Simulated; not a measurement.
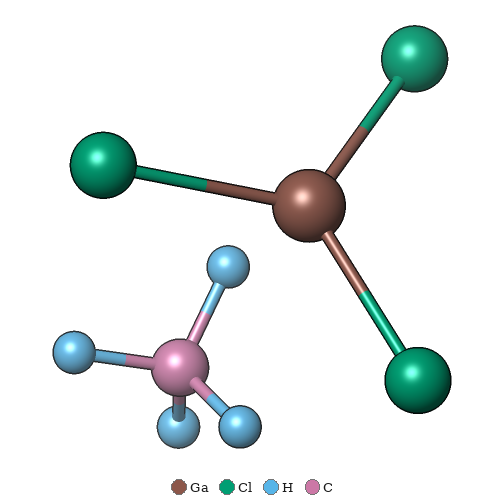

Rendered structure (ball-and-stick style). Every bond is drawn as one stick, whatever its order.

The computed structure is the end point of a PBE0-D4/def2-TZVP optimisation.

What does the picture show?

The species is CH₄Cl₃Ga. Judged by distances it falls into 2 fragments: GaCl3, CH4. Coordination: 1 Ga trigonal planar; 1 C tetrahedral.

A run of the PBE0-D4/def2-TZVP calculation behind this (9 atoms in its input) took 49 s on 8 threads of Arm Neoverse V2. The host was shared, and the program was a development build.
